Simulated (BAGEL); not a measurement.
**ROHF/def2-TZVP (density fitting with qzvpp-jkfit) run of FGaHO (SMILES [OH][Ga][F])**

Aim: the vertical doublet–quartet gap of FGaHO at ROHF/def2-TZVP (density fitting with qzvpp-jkfit), from 2 runs. 

The results are computed with BAGEL 1.2.2.

## (1) Starting point

The species is FGaHO (4 atoms), typed as a doublet with charge 0. SMILES: `[OH][Ga][F]`. The shape is that of a PBE0-D4/def2-TZVP optimisation.

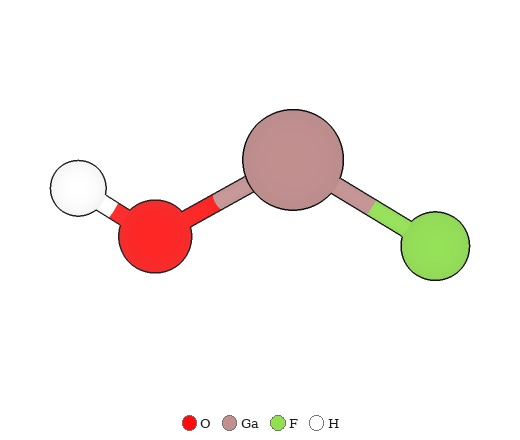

Viewed from a chosen angle; oxygen red, gallium pink, fluorine green, hydrogen white.

## (2) A single-point energy at ROHF/def2-TZVP (density fitting with qzvpp-jkfit)

calc.json reads:

```json
{ "bagel" : [

{
  "title" : "molecule",
  "basis" : "def2-tzvp.json",
  "df_basis" : "qzvpp-jkfit",
  "angstrom" : true,
  "geometry" : [
    { "atom" : "O", "xyz" : [   -0.928500,    0.061200,   -0.333300 ] },
    { "atom" : "Ga", "xyz" : [    0.802400,    0.214300,    0.117400 ] },
    { "atom" : "F", "xyz" : [    1.450100,   -1.148000,    1.023000 ] },
    { "atom" : "H", "xyz" : [   -1.268400,    0.812300,   -0.827400 ] }
  ]
},
{
  "title" : "rohf",
  "nopen" : 1
},
{
  "title" : "print",
  "file" : "orbitals.molden",
  "orbitals" : true
}

]}
```

The basis set def2-TZVP is read from a file made from the Basis Set Exchange's data (not shown).

The run is started by

```bash
BAGEL_NUM_THREADS=1 BAGEL calc.json > calc.out
```

Log:

```text
* using 1 threads per process

  ===============================================================
  ===============================================================

  *** Geometry ***

  { "atom" : "O", "xyz" : [     -1.754611,      0.115651,     -0.629846 ] },
  { "atom" : "Ga", "xyz" : [      1.516316,      0.404968,      0.221854 ] },
  { "atom" : "F", "xyz" : [      2.740292,     -2.169406,      1.933190 ] },
  { "atom" : "H", "xyz" : [     -2.396929,      1.535025,     -1.563559 ] },

  Number of auxiliary basis functions:      438

  Since a DF basis is specified, we compute 2- and 3-index integrals:
    o Being stored without compression. Storage requirement is 0.047 GB

  Number of basis functions:      116
  Number of electrons      :       49

    * METHOD: MOLECULE                             0.26

  *** Open-shell HF ***

  === Nuclear Repulsion ===
   182.3688675154

      * DIIS with orbital gradients will be used.

  === ROHF iteration (def2-tzvp.json) ===
      0      -2097.84310127          0.05716254           0.16
      1      -2097.97396968          0.05020375           0.15
      2      -2098.09275483          0.03905388           0.15
      3      -2098.25752880          0.00182450           0.16
      4      -2098.25898607          0.00108912           0.15
      5      -2098.25957073          0.00038938           0.15
      6      -2098.25977927          0.00011656           0.15
      7      -2098.25982999          0.00003518           0.15
      8      -2098.25984224          0.00001741           0.15
      9      -2098.25984381          0.00000730           0.16
     10      -2098.25984385          0.00000269           0.16
     11      -2098.25984410          0.00000119           0.15
     12      -2098.25984402          0.00000023           0.17
     13      -2098.25984404          0.00000011           0.15
     14      -2098.25984404          0.00000006           0.16
     15      -2098.25984404          0.00000002           0.15
     16      -2098.25984404          0.00000001           0.15
    * SCF iteration converged.

    * S^2 (ROHF) is 0.7500

    * Permanent dipole moment:
           (   -0.109150,    -1.344970,     0.664818) a.u.

    * METHOD: ROHF                                 2.90

    * METHOD: PRINT                                0.02

  ===============================================================
```

Run time: 3.6 s. Hardware: 1 thread of INTEL XEON PLATINUM 8581C at 2.10GHz (Emerald Rapids), shared host; peak memory 0.15 GiB.

## (3) The quartet, same level

input.json reads:

```json
{ "bagel" : [

{
  "title" : "molecule",
  "basis" : "def2-tzvp.json",
  "df_basis" : "qzvpp-jkfit",
  "angstrom" : true,
  "geometry" : [
    { "atom" : "O", "xyz" : [   -0.928500,    0.061200,   -0.333300 ] },
    { "atom" : "Ga", "xyz" : [    0.802400,    0.214300,    0.117400 ] },
    { "atom" : "F", "xyz" : [    1.450100,   -1.148000,    1.023000 ] },
    { "atom" : "H", "xyz" : [   -1.268400,    0.812300,   -0.827400 ] }
  ]
},
{
  "title" : "rohf",
  "nopen" : 3
},
{
  "title" : "print",
  "file" : "orbitals.molden",
  "orbitals" : true
}

]}
```

The basis set def2-TZVP is read from a file made from the Basis Set Exchange's data (not shown).

The run is started by

```bash
BAGEL_NUM_THREADS=1 BAGEL input.json > input.out
```

Log:

```text
* using 1 threads per process

  ===============================================================
  ===============================================================

  *** Geometry ***

  { "atom" : "O", "xyz" : [     -1.754611,      0.115651,     -0.629846 ] },
  { "atom" : "Ga", "xyz" : [      1.516316,      0.404968,      0.221854 ] },
  { "atom" : "F", "xyz" : [      2.740292,     -2.169406,      1.933190 ] },
  { "atom" : "H", "xyz" : [     -2.396929,      1.535025,     -1.563559 ] },

  Number of auxiliary basis functions:      438

  Since a DF basis is specified, we compute 2- and 3-index integrals:
    o Being stored without compression. Storage requirement is 0.047 GB

  Number of basis functions:      116
  Number of electrons      :       49

    * METHOD: MOLECULE                             0.27

  *** Open-shell HF ***

  === Nuclear Repulsion ===
   182.3688675154

      * DIIS with orbital gradients will be used.

  === ROHF iteration (def2-tzvp.json) ===
      0      -2097.77356389          0.03999799           0.17
      1      -2097.88487385          0.03258172           0.16
      2      -2097.94850490          0.02353756           0.16
      3      -2098.01417683          0.00125596           0.16
      4      -2098.01516144          0.00071902           0.16
      5      -2098.01549377          0.00026969           0.16
      6      -2098.01558567          0.00011550           0.16
      7      -2098.01560612          0.00006610           0.16
      8      -2098.01561482          0.00003547           0.17
      9      -2098.01561806          0.00001769           0.17
     10      -2098.01561853          0.00001005           0.17
     11      -2098.01561870          0.00000456           0.16
     12      -2098.01561874          0.00000465           0.16
     13      -2098.01561875          0.00000481           0.16
     14      -2098.01561867          0.00000386           0.17
     15      -2098.01561855          0.00000176           0.16
     16      -2098.01561853          0.00000106           0.16
     17      -2098.01561854          0.00000055           0.16
     18      -2098.01561854          0.00000029           0.16
     19      -2098.01561855          0.00000017           0.16
     20      -2098.01561855          0.00000009           0.16
     21      -2098.01561854          0.00000005           0.17
     22      -2098.01561854          0.00000004           0.17
     23      -2098.01561854          0.00000003           0.17
     24      -2098.01561854          0.00000004           0.17
     25      -2098.01561854          0.00000003           0.17
     26      -2098.01561854          0.00000002           0.17
     27      -2098.01561854          0.00000001           0.16
     28      -2098.01561854          0.00000001           0.16
    * SCF iteration converged.

    * S^2 (ROHF) is 3.7500

    * Permanent dipole moment:
           (   -0.240327,    -0.157616,     0.008174) a.u.

    * METHOD: ROHF                                 5.00

    * METHOD: PRINT                                0.02

  ===============================================================
```

Run time: 5.7 s. Hardware: 1 thread of INTEL XEON PLATINUM 8581C at 2.10GHz (Emerald Rapids), shared host; peak memory 0.14 GiB.

## (4) Results

Level: ROHF/def2-TZVP (density fitting with qzvpp-jkfit).

```
                                        quantity           value
                           doublet: total energy  -2098.25984 Eh
                          doublet: dipole moment          3.82 D
                                   doublet: ⟨S²⟩           0.750
                           quartet: total energy  -2098.01562 Eh
                          quartet: dipole moment          0.73 D
                                   quartet: ⟨S²⟩           3.750
vertical energy of the quartet above the doublet        6.646 eV
```

In words: At this shape the quartet lies 6.65 eV (641 kJ/mol) above the doublet.
